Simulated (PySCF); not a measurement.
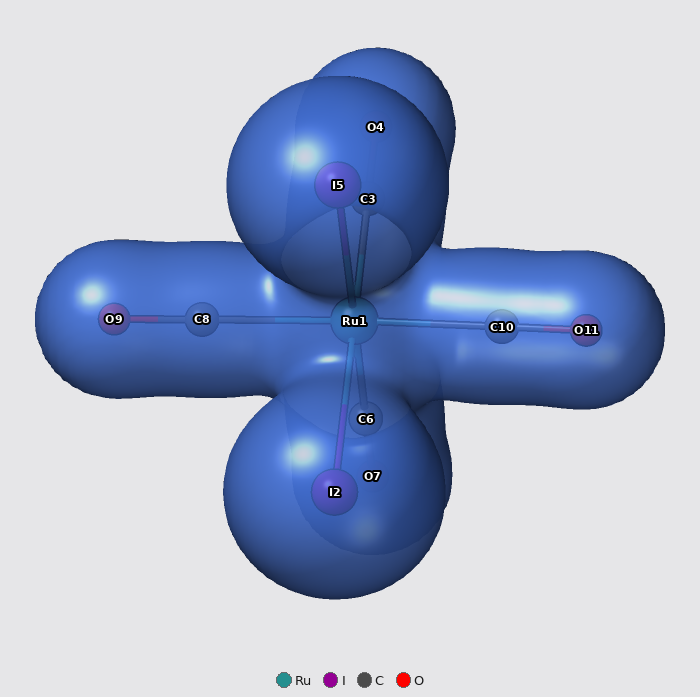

The picture shows: C₄I₂O₄Ru (SMILES [O+]#[C-]->[Ru]([I])([I])(<-[C-]#[O+])(<-[C-]#[O+])<-[C-]#[O+]). Isosurface of the electron density at 0.2 e/Å³ (blue), seen across its widest extent.

Geometry: PBE0-D3(BJ)/def2-SVP; core potentials replace the inner electrons of Ru and I.

Method: CAM-B3LYP/def2-SVPD, SCF density, gas phase, scalar-relativistic core potentials on the heavy atoms (PySCF).

The calculation's input:

```
{"job": {"kind": "uv", "xc": "CAM-B3LYP", "basis": "def2-SVPD", "ip": false, "nstates": 10}, "charge": 0, "multiplicity": 1}
Ru     0.101618    -0.006445     0.095687
I      0.027694     0.020084     2.838003
C      0.217462    -0.024850    -1.805807
O      0.273096    -0.036786    -2.940491
I      2.844600    -0.019951     0.024042
C     -1.800079     0.000402     0.209142
O     -2.934762     0.002988     0.264181
C      0.282427     1.938586     0.256096
O      0.414949     3.055496     0.375290
C      0.272430    -1.949782     0.288428
O      0.398615    -3.065241     0.426319
```

Launched as:

```sh
OMP_NUM_THREADS=1 python probes_run.py task.json out
```

Question: Which contacts does the surface bridge?

Answer: At this value the surface is in one piece. It bridges the sampled C–O (1.13 Å), C–Ru (1.91 Å), Ru–I (2.74 Å) and C–Ru (1.96 Å) contacts, where the density stays above the isovalue. On the grid the lowest density along these lines, outside the cores, is 3.4 e/Å³ (C–O, 1.13 Å), 1 e/Å³ (C–Ru, 1.91 Å), 0.39 e/Å³ (Ru–I, 2.74 Å) and 0.9 e/Å³ (C–Ru, 1.96 Å).

Time and hardware: the TDDFT CAM-B3LYP/def2-SVPD run behind this (11 atoms in its input) took 4 min of wall time on one thread of Arm Neoverse V1, with a peak memory of 1.7 GiB. The host was shared with other jobs.
